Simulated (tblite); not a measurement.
**SiCNClF (SMILES N#C[Si](F)Cl): IPEA1-xTB**

Aim: the vertical ionisation energy of SiCNClF at IPEA1-xTB, from 2 runs. The job is set up through an ASE script.

Program for the calculation: tblite 0.8.0.

31 further runs of the same task are left out: 31 set aside as unsound or not needed.

### Step 1. The molecule

The species is SiCNClF (5 atoms), meant as a doublet with charge 0. As SMILES, `N#C[Si](F)Cl`. The coordinates come from a GFN2-xTB relaxation.

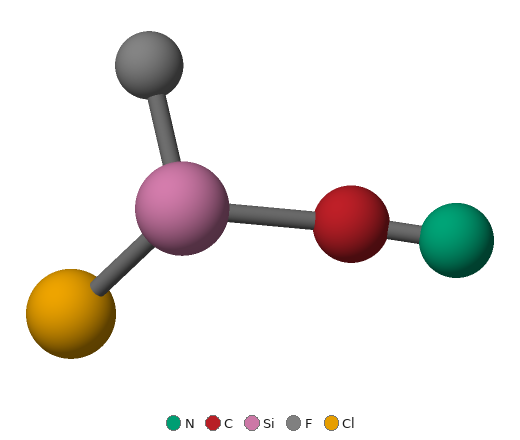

Viewed from a chosen angle; nitrogen teal, carbon red, silicon pink, fluorine grey, chlorine amber.

### Step 2. Energy and gradient at IPEA1-xTB

Contents of molecule.xyz:

```xyz
5

N      1.381110    -1.165800     1.488250
C      0.709850    -0.626770     0.727120
Si    -0.138780     0.148460    -0.714030
F     -1.619500    -0.491490    -0.767510
Cl    -0.332690     2.135600    -0.733820
```

Contents of xtb_job.py:

```python
import json
import numpy as np
from ase.io import read
from tblite.ase import TBLite
from ase.units import Hartree
from ase.units import Debye

molecule = read("molecule.xyz")
start = molecule.get_positions()

molecule.calc = TBLite(
    method="IPEA1-xTB",
    multiplicity=2,
    accuracy=0.1,
    spin_polarization=1.0,
    verbosity=0,
)
print(f"Energy: {molecule.get_potential_energy() / Hartree:.6f} Eh")
print(f"Dipole: {np.linalg.norm(molecule.get_dipole_moment()) / Debye:.4f} D")
for a, q in zip(molecule, molecule.get_charges()):
    print(f"{a.symbol}{a.index + 1} {q:+.4f}")
print("Forces (eV/angstrom):")
for a, F in zip(molecule, molecule.get_forces()):
    print(f"{a.symbol:<2} {F[0]:11.6f} {F[1]:11.6f} {F[2]:11.6f}")
json.dump(dict(energy=molecule.get_potential_energy(), forces=molecule.get_forces().tolist(), dipole=molecule.get_dipole_moment().tolist(), charges=molecule.get_charges().tolist(),
               symbols=molecule.get_chemical_symbols(), start=start.tolist(), final=molecule.positions.tolist()), open("results.json", "w"))
```

Started as:

```bash
python xtb_job.py
```

What it wrote:

```text
Energy: -17.905549 Eh
Dipole: 2.2750 D
N1 -0.2215
C2 +0.0910
Si3 +0.3615
F4 -0.1902
Cl5 -0.0408
Forces (eV/angstrom):
N     0.162024   -0.171163    0.286402
C    -0.396668    0.464691   -0.532949
Si   -1.192836    0.480354   -0.090092
F     1.226477    0.446966    0.157095
Cl    0.201003   -1.220848    0.179544
```

It took 1.2 s on 1 thread of Intel Xeon at 2.70GHz, shared host.

### Step 3. The singlet cation at the same level

Contents of run.py:

```python
# IPEA1-xTB energy and gradient with ASE
import json
import numpy as np
from ase import Atom, Atoms
from tblite.ase import TBLite
from ase.units import Hartree
from ase.units import Debye

mol = Atoms([
    Atom("N", (1.381110, -1.165800, 1.488250)),
    Atom("C", (0.709850, -0.626770, 0.727120)),
    Atom("Si", (-0.138780, 0.148460, -0.714030)),
    Atom("F", (-1.619500, -0.491490, -0.767510)),
    Atom("Cl", (-0.332690, 2.135600, -0.733820)),
])
start = mol.get_positions()

mol.calc = TBLite(method="IPEA1-xTB", charge=1, accuracy=0.1, spin_polarization=1.0)
print(f"E: {mol.get_potential_energy() / Hartree:.6f} Eh")
print(f"Dipole: {np.linalg.norm(mol.get_dipole_moment()) / Debye:.4f} D")
for a, q in zip(mol, mol.get_charges()):
    print(f"{a.symbol}{a.index + 1} {q:+.4f}")
print("Forces (eV/angstrom):")
for a, F in zip(mol, mol.get_forces()):
    print(f"{a.symbol:<2} {F[0]:11.6f} {F[1]:11.6f} {F[2]:11.6f}")
json.dump(dict(energy=mol.get_potential_energy(), forces=mol.get_forces().tolist(), dipole=mol.get_dipole_moment().tolist(), charges=mol.get_charges().tolist(),
               symbols=mol.get_chemical_symbols(), start=start.tolist(), final=mol.positions.tolist()), open("results.json", "w"))
```

Started as:

```bash
python run.py
```

What it wrote:

```text
------------------------------------------------------------
  cycle        total energy    energy error   density error
------------------------------------------------------------
      1     -16.95296700395  -1.7125661E+01   4.5855770E-01
      2     -16.77663872953   1.7632827E-01   3.9831390E-01
      3     -17.18838724219  -4.1174851E-01   2.4557801E-01
      4     -17.42117930218  -2.3279206E-01   6.8233833E-02
      5     -17.43284462518  -1.1665323E-02   3.4357516E-02
      6     -17.44340890809  -1.0564283E-02   9.7400066E-03
      7     -17.44346947359  -6.0565509E-05   5.9262477E-03
      8     -17.44376956064  -3.0008704E-04   9.7271710E-04
      9     -17.44377619081  -6.6301753E-06   4.6938400E-04
     10     -17.44377783778  -1.6469666E-06   1.1198716E-04
     11     -17.44377795129  -1.1350768E-07   4.5819140E-06
     12     -17.44377795134  -5.6740390E-11   2.3414149E-06
     13     -17.44377795139  -4.7901239E-11   1.2390132E-07
------------------------------------------------------------

 total:                                   0.008 sec
E: -17.443778 Eh
Dipole: 5.8976 D
N1 -0.0566
C2 +0.1740
Si3 +0.7203
F4 -0.0441
Cl5 +0.2064
Forces (eV/angstrom):
N    -0.608897    0.398257   -0.116047
C     0.899650   -0.447297   -0.868008
Si   -3.296260    2.120473    1.848984
F     2.293239    0.448210   -0.438378
Cl    0.712267   -2.519643   -0.426551
```

Run time: 0.21 s. Hardware: 1 thread of Intel Xeon at 2.70GHz, shared host.

### Step 4. What came out

At IPEA1-xTB:

```
                                          quantity         value
                     doublet SiCNClF: total energy  -17.90555 Eh
                    doublet SiCNClF: dipole moment        2.28 D
         doublet SiCNClF: largest force on an atom    1.315 eV/Å
                      singlet cation: total energy  -17.44378 Eh
          singlet cation: largest force on an atom    4.334 eV/Å
vertical ionisation energy (to the singlet cation)     12.565 eV
```

In words: The vertical ionisation energy comes to 12.57 eV (290 kcal/mol). The largest force (doublet SiCNClF) is 1.31 eV/Å: the shape isn't a stationary point for this species at this level. Only the singlet of the ionised species was computed; a triplet could lie lower. No empirical shift is applied, and without it xTB methods put this difference several eV too high.
